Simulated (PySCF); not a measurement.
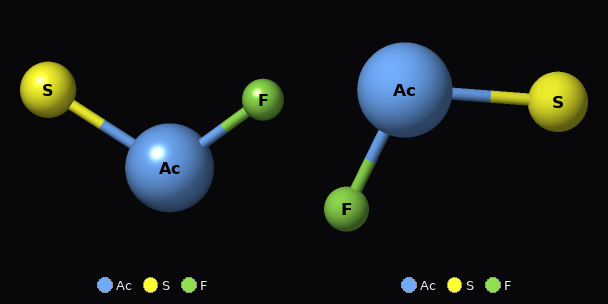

Both panels show the same species.

Charge 0, singlet.

Count the atoms of each element.

Answer. AcSF, 3 atoms: 1 actinium, 1 sulfur and 1 fluorine.

What is the point group of this geometry?

Answer. Cs.

More results for the same structure follow; atom numbers are the same in all pictures, views and colours differ. Computed geometry: B3LYP/RSC97/def2-SVP with core potentials optimisation.

Charges

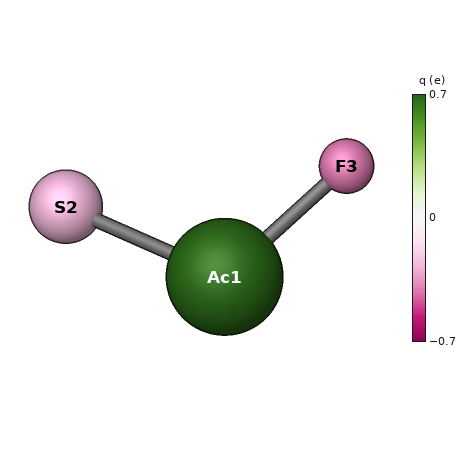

Atoms are coloured by their Mulliken charges. Method: RKS-based B3LYP, Ac Stuttgart RSC 1997 with ECP60, S def2-SVP, F def2-SVP; scalar-relativistic core potentials; density fitting (PySCF 2.14.0).

Give the Mulliken charges atom by atom.

```json
{"atom": "Ac1", "value (e)": "0.68"}
{"atom": "S2", "value (e)": "−0.28"}
{"atom": "F3", "value (e)": "−0.40"}
```

Electronic properties

Properties computed with RKS-based B3LYP, Ac Stuttgart RSC 1997 with ECP60, S def2-SVP, F def2-SVP; scalar-relativistic core potentials; density fitting (PySCF 2.14.0).

What is the HOMO energy (Kohn–Sham orbital)?

Answer. −5.39 eV.

Estimate the HOMO–LUMO gap.

Answer. 2.60 eV.

Estimate the harmonic zero-point energy.

Answer. 6.2 kJ/mol.

Estimate the mean static polarisability.

Answer. 77.7 bohr³.

Dipole moment

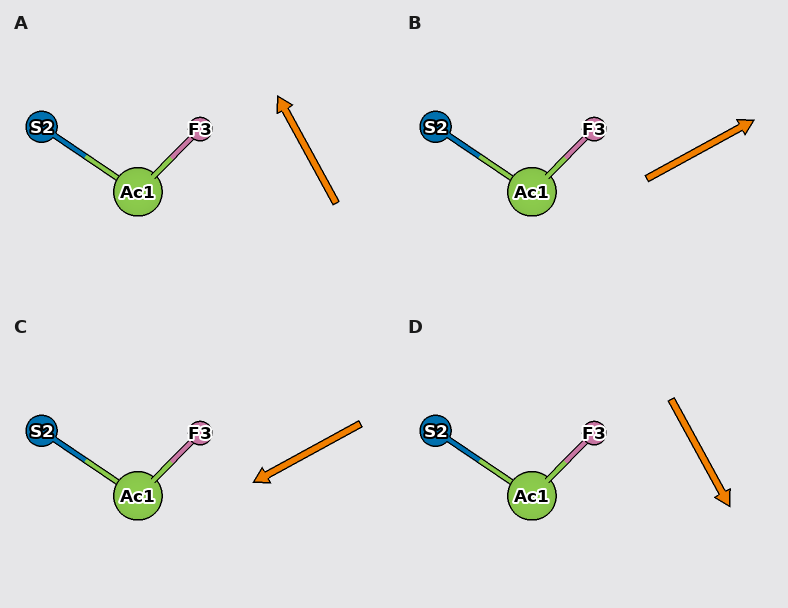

The same molecule four times, each with an arrow. Method: RKS-based B3LYP, Ac Stuttgart RSC 1997 with ECP60, S def2-SVP, F def2-SVP; scalar-relativistic core potentials; density fitting (PySCF 2.14.0).

Which arrow points along the dipole moment, from the negative to the positive end?

Answer. D. The dipole moment is 8.91 D; it points from the side of S2 to the side of Ac1 (the outermost atoms at the two ends).

Mulliken values depend strongly on the basis set and can even reverse the polarity of a bond. The search tried a few shapes and spins; others may lie lower.

Time and hardware: the PySCF run behind this (3 atoms in its input) took 1.8 min of wall time on 4 threads of Arm Neoverse V1. The host was shared, so the time is rough.
